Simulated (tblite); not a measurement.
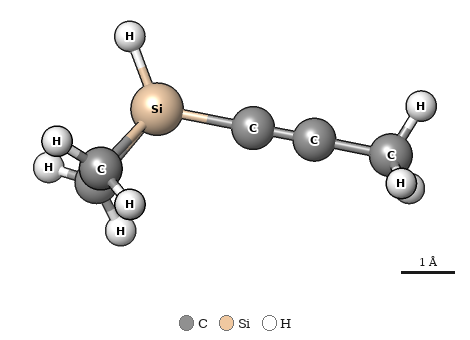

Figure 1. The input geometry (ball-and-stick view, seen at a tilt). Bond lengths as drawn: C–C 1.18 to 1.49 Å, C–H 1.07 to 1.09 Å, C–Si 1.84 to 1.88 Å and H–Si 1.47 Å.

Geometry relaxation of C$_{5}$H$_{8}$Si (part 1 of 2)

- system: C$_{5}$H$_{8}$Si, SMILES CC#C[SiH]1CC1
- method: GFN2-xTB geometry optimisation, gas phase (tblite 0.8.0)

It belongs to a series of runs on one base structure; here: constitutional isomer.

The program's output
```
step      E/eV     max force
  0    -445.52182    3.642
  1    -445.38326    6.830
  2    -445.65109    0.768
  3    -445.67917    0.448
  4    -445.71483    0.834
  5    -445.73712    0.467
  6    -445.74924    0.366
  7    -445.76069    0.332
  8    -445.76821    0.336
  9    -445.77519    0.255
 10    -445.78206    0.221
 11    -445.78827    0.252
 12    -445.79176    0.184
 13    -445.79337    0.110
 14    -445.79450    0.091
 15    -445.79571    0.149
 16    -445.79681    0.142
 17    -445.79758    0.083
 18    -445.79806    0.052
 19    -445.79842    0.064
 20    -445.79866    0.059
 21    -445.79882    0.038
 22    -445.79896    0.040
 23    -445.79915    0.063
 24    -445.79937    0.060
 25    -445.79955    0.038
 26    -445.79966    0.024
 27    -445.79974    0.038
 28    -445.79985    0.051
 29    -445.80001    0.049
 30    -445.80022    0.046
 31    -445.80044    0.044
 32    -445.80063    0.036
 33    -445.80079    0.036
 34    -445.80095    0.042
 35    -445.80115    0.053
 36    -445.80136    0.056
 37    -445.80151    0.039
 38    -445.80160    0.028
 39    -445.80166    0.025
 40    -445.80175    0.038
 41    -445.80189    0.053
 42    -445.80206    0.051
 43    -445.80223    0.031
 44    -445.80237    0.032
 45    -445.80249    0.033
 46    -445.80261    0.041
 47    -445.80271    0.031
 48    -445.80277    0.019
 49    -445.80283    0.025
 50    -445.80292    0.040
 51    -445.80303    0.048
 52    -445.80314    0.035
 53    -445.80320    0.025
 54    -445.80323    0.019
 55    -445.80325    0.017
 56    -445.80327    0.015
 57    -445.80328    0.006
```

Trajectory as extended XYZ (Å, eV, eV/Å), 34 of the 58 frames kept, from step=0 to step=57
```
14
Properties=species:S:1:pos:R:3:forces:R:3 step=0 energy=-445.52182
C     3.2371   -0.4097    0.3202   -0.6700   0.2290  -0.1840
C     1.8453   -0.2862   -0.1665    3.4250  -0.3450   1.1890
C     0.7271   -0.1974   -0.5430   -2.8950   0.1370  -1.0520
Si   -1.0231   -0.0346   -1.1424    1.5550   0.4050  -1.0260
C    -2.0896    1.0257   -0.0167    0.4130   1.0410  -0.5960
C    -2.4002   -0.4312    0.0107   -0.3360  -1.4010   0.7450
H     3.9346   -0.3712   -0.5184   -0.1360  -0.0180   0.0060
H     3.3832   -1.3458    0.8588   -0.1420  -0.0330  -0.0950
H     3.4784    0.4086    1.0056   -0.1510  -0.0390  -0.1340
H    -1.3269    0.2466   -2.5511    0.2030  -0.3060   0.1880
H    -1.5641    1.4683    0.8080   -0.4030   0.0950   0.3650
H    -2.7629    1.6838   -0.5553   -0.1500  -0.0480   0.5320
H    -2.1300   -0.9848    0.9132   -0.3650   0.2400  -0.1830
H    -3.3097   -0.7725   -0.4501   -0.3480   0.0430   0.2450
14
Properties=species:S:1:pos:R:3:forces:R:3 step=2 energy=-445.65109
C     3.2315   -0.4063    0.3193   -0.0770  -0.0070  -0.0100
C     1.8639   -0.2891   -0.1598   -0.3990  -0.0110  -0.1300
C     0.7171   -0.1988   -0.5480    0.7410  -0.1450   0.1410
Si   -1.0005   -0.0253   -1.1614    0.1570   0.3220   0.0530
C    -2.0795    1.0406   -0.0293    0.5420  -0.3170  -0.3840
C    -2.4034   -0.4531    0.0204    0.3840   0.2090  -0.4890
H     3.9319   -0.3716   -0.5182   -0.1110  -0.0070   0.0050
H     3.3804   -1.3463    0.8567   -0.1170   0.0220  -0.0960
H     3.4756    0.4081    1.0031   -0.1030   0.0450  -0.0480
H    -1.3227    0.2401   -2.5485    0.1490  -0.2430  -0.1780
H    -1.5728    1.4706    0.8159   -0.3680   0.0910   0.2590
H    -2.7674    1.6839   -0.5446   -0.3190   0.1290   0.3260
H    -2.1371   -0.9814    0.9122   -0.1790  -0.0820   0.3260
H    -3.3176   -0.7719   -0.4448   -0.3010  -0.0050   0.2240
14
Properties=species:S:1:pos:R:3:forces:R:3 step=3 energy=-445.67917
C     3.2293   -0.4062    0.3189   -0.0380   0.0040  -0.0020
C     1.8624   -0.2898   -0.1602    0.4180  -0.0700   0.1450
C     0.7245   -0.2008   -0.5473   -0.1910  -0.0630  -0.1760
Si   -0.9964   -0.0199   -1.1614    0.3660   0.2120  -0.1040
C    -2.0706    1.0366   -0.0358    0.2990   0.1350  -0.2240
C    -2.3976   -0.4511    0.0134    0.1970  -0.1550  -0.1930
H     3.9300   -0.3717   -0.5181   -0.1060  -0.0040  -0.0040
H     3.3784   -1.3460    0.8551   -0.1130   0.0070  -0.0780
H     3.4738    0.4088    1.0022   -0.1070   0.0360  -0.0500
H    -1.3202    0.2360   -2.5511    0.1600  -0.2400  -0.1590
H    -1.5790    1.4721    0.8203   -0.3750   0.0200   0.1600
H    -2.7726    1.6859   -0.5390   -0.1620  -0.0060   0.3710
H    -2.1403   -0.9824    0.9171   -0.2090   0.0640   0.0690
H    -3.3227   -0.7720   -0.4411   -0.1390   0.0590   0.2450
14
Properties=species:S:1:pos:R:3:forces:R:3 step=5 energy=-445.73712
C     3.2275   -0.4056    0.3197    0.1080  -0.0110   0.0360
C     1.8712   -0.2941   -0.1571    0.3610  -0.0340   0.1010
C     0.7396   -0.2099   -0.5532   -0.3410  -0.0230  -0.2390
Si   -0.9672    0.0029   -1.1729    0.0330  -0.0310  -0.1210
C    -2.0401    1.0416   -0.0587   -0.3120   0.2200   0.2690
C    -2.3765   -0.4600   -0.0081   -0.0010  -0.0730   0.0770
H     3.9206   -0.3722   -0.5190    0.0200   0.0070  -0.0690
H     3.3680   -1.3461    0.8480   -0.0200  -0.0800   0.0380
H     3.4639    0.4126    0.9978   -0.0360   0.0580   0.0270
H    -1.3042    0.2119   -2.5663    0.1770  -0.2020  -0.1880
H    -1.6146    1.4754    0.8382   -0.1830  -0.0820   0.0040
H    -2.7910    1.6878   -0.5043    0.0410  -0.1220   0.1860
H    -2.1597   -0.9779    0.9270   -0.0710   0.2130  -0.2590
H    -3.3382   -0.7669   -0.4181    0.2250   0.1600   0.1350
14
Properties=species:S:1:pos:R:3:forces:R:3 step=7 energy=-445.76069
C     3.2331   -0.4063    0.3223    0.0280  -0.0210   0.0020
C     1.8789   -0.2969   -0.1560   -0.2980   0.0230  -0.1450
C     0.7453   -0.2173   -0.5643    0.2530  -0.0400  -0.0070
Si   -0.9573    0.0143   -1.1824   -0.2050   0.0530   0.0240
C    -2.0408    1.0476   -0.0559   -0.1500  -0.1410   0.1390
C    -2.3641   -0.4612   -0.0177   -0.0310   0.1820   0.0320
H     3.9179   -0.3720   -0.5233    0.0710   0.0020  -0.0140
H     3.3623   -1.3508    0.8471    0.0530  -0.0320   0.0550
H     3.4575    0.4179    0.9975    0.0250   0.0040   0.0310
H    -1.2852    0.1875   -2.5855    0.1660  -0.1660  -0.1120
H    -1.6415    1.4732    0.8500    0.0130  -0.0250   0.1360
H    -2.8011    1.6841   -0.4784   -0.1260   0.0260  -0.0300
H    -2.1714   -0.9651    0.9202    0.1220   0.0500  -0.0290
H    -3.3342   -0.7555   -0.4006    0.0790   0.0850  -0.0820
14
Properties=species:S:1:pos:R:3:forces:R:3 step=9 energy=-445.77519
C     3.2371   -0.4081    0.3233   -0.0890  -0.0100  -0.0450
C     1.8796   -0.2984   -0.1598   -0.1550   0.0040  -0.0950
C     0.7495   -0.2232   -0.5778    0.0820   0.0110  -0.0240
Si   -0.9612    0.0245   -1.1872   -0.0460   0.1060   0.0500
C    -2.0525    1.0476   -0.0437    0.0450   0.0400  -0.0270
C    -2.3593   -0.4528   -0.0203   -0.0650   0.0510   0.0350
H     3.9206   -0.3718   -0.5264    0.0360  -0.0100   0.0790
H     3.3622   -1.3554    0.8500    0.0610   0.0650   0.0030
H     3.4548    0.4209    0.9991    0.0290  -0.0790  -0.0230
H    -1.2613    0.1601   -2.6052    0.1350  -0.1260   0.0160
H    -1.6584    1.4694    0.8658    0.0560  -0.0040   0.1240
H    -2.8151    1.6823   -0.4628   -0.1440   0.0550  -0.0500
H    -2.1703   -0.9533    0.9133    0.1880  -0.0890   0.1470
H    -3.3265   -0.7423   -0.3954   -0.1320  -0.0140  -0.1900
14
Properties=species:S:1:pos:R:3:forces:R:3 step=10 energy=-445.78206
C     3.2368   -0.4093    0.3226   -0.1060  -0.0030  -0.0520
C     1.8779   -0.2991   -0.1636    0.0510  -0.0170  -0.0150
C     0.7508   -0.2254   -0.5861   -0.1200   0.0470  -0.0700
Si   -0.9649    0.0316   -1.1882    0.0420   0.1020   0.0550
C    -2.0589    1.0494   -0.0370    0.0880   0.1630  -0.0730
C    -2.3598   -0.4476   -0.0193   -0.0700  -0.0640   0.0420
H     3.9233   -0.3720   -0.5259    0.0080  -0.0150   0.0990
H     3.3642   -1.3561    0.8518    0.0390   0.0900  -0.0250
H     3.4546    0.4201    0.9994    0.0090  -0.0960  -0.0460
H    -1.2458    0.1435   -2.6144    0.1100  -0.0990   0.0760
H    -1.6643    1.4670    0.8765    0.0320   0.0020   0.0510
H    -2.8252    1.6826   -0.4573   -0.0860   0.0360  -0.0040
H    -2.1641   -0.9494    0.9129    0.1490  -0.1010   0.1220
H    -3.3252   -0.7359   -0.3985   -0.1460  -0.0460  -0.1590
14
Properties=species:S:1:pos:R:3:forces:R:3 step=12 energy=-445.79176
C     3.2321   -0.4111    0.3193   -0.0390  -0.0010  -0.0270
C     1.8743   -0.3008   -0.1712    0.1320  -0.0260   0.0240
C     0.7501   -0.2260   -0.6002   -0.1630   0.0760  -0.0410
Si   -0.9697    0.0467   -1.1865    0.0560   0.0350   0.0530
C    -2.0649    1.0590   -0.0305    0.0170   0.1040  -0.0400
C    -2.3637   -0.4428   -0.0158   -0.0160  -0.0770   0.0030
H     3.9277   -0.3731   -0.5206   -0.0090  -0.0160   0.0380
H     3.3688   -1.3530    0.8532   -0.0180   0.0340  -0.0340
H     3.4543    0.4146    0.9977   -0.0350  -0.0350  -0.0340
H    -1.2178    0.1143   -2.6230    0.0620  -0.0490   0.1180
H    -1.6715    1.4641    0.8932   -0.0180   0.0260  -0.0850
H    -2.8432    1.6847   -0.4489    0.0320   0.0130   0.0740
H    -2.1484   -0.9482    0.9162    0.0030  -0.0350  -0.0510
H    -3.3288   -0.7290   -0.4100   -0.0030  -0.0490   0.0010
14
Properties=species:S:1:pos:R:3:forces:R:3 step=14 energy=-445.79450
C     3.2290   -0.4116    0.3171    0.0130  -0.0080  -0.0060
C     1.8738   -0.3020   -0.1741   -0.0440  -0.0030  -0.0380
C     0.7484   -0.2223   -0.6026    0.0580   0.0510   0.0480
Si   -0.9688    0.0524   -1.1828   -0.0150  -0.0070   0.0320
C    -2.0642    1.0641   -0.0322   -0.0520  -0.0560   0.0200
C    -2.3648   -0.4443   -0.0159    0.0170   0.0360  -0.0250
H     3.9284   -0.3742   -0.5175    0.0130  -0.0090  -0.0260
H     3.3687   -1.3506    0.8517   -0.0310  -0.0310  -0.0050
H     3.4523    0.4116    0.9956   -0.0400   0.0220   0.0000
H    -1.2083    0.1054   -2.6179    0.0420  -0.0320   0.0510
H    -1.6735    1.4656    0.8927    0.0060   0.0420  -0.0500
H    -2.8464    1.6870   -0.4436    0.0070   0.0380   0.0340
H    -2.1446   -0.9508    0.9152   -0.0280  -0.0100  -0.0710
H    -3.3306   -0.7308   -0.4127    0.0530  -0.0320   0.0360
14
Properties=species:S:1:pos:R:3:forces:R:3 step=16 energy=-445.79681
C     3.2271   -0.4128    0.3144    0.0400  -0.0130   0.0060
C     1.8740   -0.3038   -0.1788   -0.0590   0.0130  -0.0360
C     0.7479   -0.2147   -0.6032    0.1150   0.0300   0.0780
Si   -0.9680    0.0580   -1.1774   -0.0240  -0.0150  -0.0100
C    -2.0681    1.0662   -0.0317   -0.0460  -0.0640   0.0300
C    -2.3644   -0.4435   -0.0178    0.0080   0.0480  -0.0080
H     3.9299   -0.3761   -0.5167    0.0170  -0.0040  -0.0410
H     3.3659   -1.3509    0.8498   -0.0300  -0.0480   0.0060
H     3.4468    0.4106    0.9934   -0.0300   0.0310   0.0080
H    -1.1944    0.0925   -2.6108    0.0120  -0.0120  -0.0360
H    -1.6761    1.4700    0.8896    0.0390   0.0360   0.0250
H    -2.8499    1.6920   -0.4346   -0.0440   0.0440  -0.0260
H    -2.1432   -0.9535    0.9088   -0.0100  -0.0210   0.0070
H    -3.3282   -0.7343   -0.4124    0.0110  -0.0260  -0.0020
14
Properties=species:S:1:pos:R:3:forces:R:3 step=17 energy=-445.79758
C     3.2273   -0.4137    0.3135    0.0350  -0.0120   0.0050
C     1.8744   -0.3044   -0.1810    0.0030   0.0120  -0.0080
C     0.7484   -0.2108   -0.6026    0.0510   0.0300   0.0580
Si   -0.9682    0.0599   -1.1755   -0.0050  -0.0040  -0.0170
C    -2.0715    1.0663   -0.0301   -0.0200  -0.0090   0.0150
C    -2.3643   -0.4422   -0.0184   -0.0050   0.0100   0.0100
H     3.9311   -0.3769   -0.5173    0.0110  -0.0040  -0.0260
H     3.3642   -1.3522    0.8493   -0.0240  -0.0340   0.0000
H     3.4439    0.4108    0.9927   -0.0200   0.0170   0.0000
H    -1.1879    0.0864   -2.6091    0.0000  -0.0040  -0.0540
H    -1.6765    1.4724    0.8892    0.0330   0.0210   0.0310
H    -2.8525    1.6948   -0.4314   -0.0420   0.0250  -0.0300
H    -2.1426   -0.9547    0.9060   -0.0030  -0.0230   0.0360
H    -3.3266   -0.7360   -0.4124   -0.0130  -0.0250  -0.0190
14
Properties=species:S:1:pos:R:3:forces:R:3 step=19 energy=-445.79842
C     3.2290   -0.4151    0.3127    0.0080  -0.0060  -0.0030
C     1.8764   -0.3043   -0.1831    0.0610   0.0070   0.0180
C     0.7496   -0.2049   -0.5992   -0.0520   0.0330   0.0160
Si   -0.9687    0.0614   -1.1743    0.0110   0.0150  -0.0050
C    -2.0759    1.0668   -0.0278    0.0130   0.0470  -0.0120
C    -2.3650   -0.4411   -0.0178   -0.0100  -0.0310   0.0220
H     3.9329   -0.3780   -0.5189    0.0050  -0.0070   0.0060
H     3.3614   -1.3550    0.8486   -0.0080  -0.0030  -0.0100
H     3.4402    0.4115    0.9920    0.0040  -0.0120  -0.0090
H    -1.1819    0.0807   -2.6098   -0.0030   0.0010  -0.0350
H    -1.6748    1.4756    0.8894   -0.0020  -0.0060  -0.0030
H    -2.8564    1.6983   -0.4300   -0.0070  -0.0200  -0.0020
H    -2.1421   -0.9572    0.9049   -0.0090  -0.0060   0.0320
H    -3.3255   -0.7392   -0.4137   -0.0100  -0.0120  -0.0150
14
Properties=species:S:1:pos:R:3:forces:R:3 step=21 energy=-445.79882
C     3.2305   -0.4160    0.3123   -0.0090  -0.0020  -0.0070
C     1.8783   -0.3035   -0.1836   -0.0030   0.0110  -0.0040
C     0.7497   -0.2002   -0.5948   -0.0250   0.0250   0.0140
Si   -0.9686    0.0623   -1.1740   -0.0030   0.0110  -0.0030
C    -2.0765    1.0681   -0.0281    0.0050  -0.0020  -0.0100
C    -2.3656   -0.4420   -0.0166    0.0060  -0.0020   0.0050
H     3.9340   -0.3790   -0.5195    0.0110  -0.0090   0.0120
H     3.3596   -1.3566    0.8477    0.0040   0.0030  -0.0070
H     3.4390    0.4113    0.9912    0.0220  -0.0170  -0.0020
H    -1.1811    0.0800   -2.6115    0.0030  -0.0010   0.0010
H    -1.6733    1.4770    0.8887   -0.0170  -0.0110  -0.0160
H    -2.8580    1.6989   -0.4305    0.0030  -0.0270   0.0090
H    -2.1430   -0.9590    0.9067   -0.0150   0.0160   0.0070
H    -3.3257   -0.7419   -0.4150    0.0170   0.0050   0.0020
14
Properties=species:S:1:pos:R:3:forces:R:3 step=22 energy=-445.79896
C     3.2308   -0.4164    0.3119   -0.0100  -0.0010  -0.0070
C     1.8788   -0.3028   -0.1839   -0.0350   0.0140  -0.0140
C     0.7492   -0.1979   -0.5927    0.0040   0.0190   0.0180
Si   -0.9686    0.0629   -1.1740   -0.0090   0.0020  -0.0060
C    -2.0763    1.0686   -0.0287   -0.0050  -0.0280  -0.0040
C    -2.3656   -0.4424   -0.0161    0.0140   0.0140  -0.0050
H     3.9346   -0.3795   -0.5194    0.0120  -0.0090   0.0080
H     3.3590   -1.3571    0.8472    0.0050   0.0000  -0.0050
H     3.4392    0.4108    0.9909    0.0250  -0.0140   0.0030
H    -1.1808    0.0798   -2.6122    0.0060  -0.0010   0.0120
H    -1.6732    1.4772    0.8880   -0.0140  -0.0070  -0.0110
H    -2.8585    1.6984   -0.4304   -0.0040  -0.0190   0.0040
H    -2.1439   -0.9592    0.9076   -0.0130   0.0210   0.0010
H    -3.3254   -0.7428   -0.4154    0.0230   0.0090   0.0050
14
Properties=species:S:1:pos:R:3:forces:R:3 step=24 energy=-445.79937
C     3.2309   -0.4176    0.3104   -0.0030   0.0010  -0.0020
C     1.8792   -0.3001   -0.1855   -0.0560   0.0150  -0.0160
C     0.7470   -0.1893   -0.5863    0.0490   0.0050   0.0130
Si   -0.9689    0.0654   -1.1746   -0.0080  -0.0180  -0.0070
C    -2.0770    1.0687   -0.0300   -0.0230  -0.0470   0.0090
C    -2.3647   -0.4428   -0.0148    0.0220   0.0210  -0.0220
H     3.9375   -0.3819   -0.5185    0.0030  -0.0070  -0.0070
H     3.3575   -1.3587    0.8451   -0.0020  -0.0060  -0.0020
H     3.4412    0.4081    0.9901    0.0240  -0.0050   0.0110
H    -1.1780    0.0775   -2.6137    0.0050   0.0000   0.0240
H    -1.6745    1.4774    0.8860    0.0000   0.0060   0.0100
H    -2.8613    1.6957   -0.4293   -0.0260   0.0040  -0.0120
H    -2.1467   -0.9584    0.9104    0.0010   0.0210  -0.0020
H    -3.3229   -0.7445   -0.4165    0.0150   0.0110   0.0030
14
Properties=species:S:1:pos:R:3:forces:R:3 step=26 energy=-445.79966
C     3.2308   -0.4186    0.3090    0.0060   0.0020   0.0040
C     1.8790   -0.2975   -0.1870    0.0100   0.0090   0.0120
C     0.7456   -0.1824   -0.5823    0.0140   0.0010  -0.0100
Si   -0.9694    0.0669   -1.1751    0.0080  -0.0110   0.0100
C    -2.0795    1.0678   -0.0299   -0.0120   0.0040   0.0000
C    -2.3631   -0.4425   -0.0147    0.0030  -0.0100  -0.0090
H     3.9399   -0.3842   -0.5181   -0.0120  -0.0050  -0.0110
H     3.3562   -1.3602    0.8434   -0.0130  -0.0050  -0.0060
H     3.4439    0.4056    0.9900    0.0160  -0.0050   0.0070
H    -1.1744    0.0744   -2.6141   -0.0020   0.0020   0.0130
H    -1.6761    1.4777    0.8855   -0.0020   0.0050   0.0050
H    -2.8653    1.6937   -0.4284   -0.0220   0.0030  -0.0100
H    -2.1482   -0.9562    0.9120    0.0120   0.0090   0.0020
H    -3.3200   -0.7448   -0.4174   -0.0050   0.0000  -0.0060
14
Properties=species:S:1:pos:R:3:forces:R:3 step=28 energy=-445.79985
C     3.2312   -0.4190    0.3085    0.0100  -0.0010   0.0050
C     1.8794   -0.2953   -0.1869    0.0440   0.0070   0.0250
C     0.7462   -0.1786   -0.5811   -0.0180   0.0010  -0.0210
Si   -0.9691    0.0668   -1.1745    0.0120   0.0130   0.0180
C    -2.0820    1.0674   -0.0298    0.0040   0.0320  -0.0130
C    -2.3621   -0.4429   -0.0153   -0.0180  -0.0130   0.0150
H     3.9401   -0.3859   -0.5188   -0.0140  -0.0030  -0.0090
H     3.3545   -1.3615    0.8420   -0.0120  -0.0050  -0.0060
H     3.4469    0.4038    0.9906    0.0120  -0.0050   0.0020
H    -1.1725    0.0729   -2.6131   -0.0050   0.0020   0.0010
H    -1.6773    1.4782    0.8854   -0.0180  -0.0020  -0.0140
H    -2.8693    1.6927   -0.4287    0.0010  -0.0120   0.0020
H    -2.1480   -0.9542    0.9128    0.0110  -0.0030   0.0010
H    -3.3187   -0.7449   -0.4184   -0.0090  -0.0120  -0.0060
14
Properties=species:S:1:pos:R:3:forces:R:3 step=29 energy=-445.80001
C     3.2319   -0.4193    0.3083    0.0100  -0.0030   0.0050
C     1.8802   -0.2929   -0.1862    0.0410   0.0080   0.0250
C     0.7471   -0.1750   -0.5800   -0.0220  -0.0010  -0.0210
Si   -0.9685    0.0668   -1.1735    0.0090   0.0280   0.0160
C    -2.0840    1.0675   -0.0303    0.0100   0.0310  -0.0170
C    -2.3615   -0.4435   -0.0155   -0.0270   0.0000   0.0270
H     3.9399   -0.3876   -0.5198   -0.0110  -0.0010  -0.0070
H     3.3526   -1.3628    0.8405   -0.0070  -0.0070  -0.0030
H     3.4502    0.4020    0.9913    0.0130  -0.0050   0.0000
H    -1.1715    0.0721   -2.6119   -0.0050   0.0010  -0.0040
H    -1.6787    1.4787    0.8848   -0.0270  -0.0040  -0.0240
H    -2.8728    1.6915   -0.4293    0.0150  -0.0180   0.0080
H    -2.1476   -0.9525    0.9138    0.0060  -0.0110  -0.0020
H    -3.3179   -0.7455   -0.4195   -0.0050  -0.0190  -0.0030
```

The GFN2-xTB geometry optimisation behind this (14 atoms in its input) took 0.31 s of wall time on one thread of Arm Neoverse V1, with a peak memory of 0.18 GiB. The host was shared, so the time is rough.
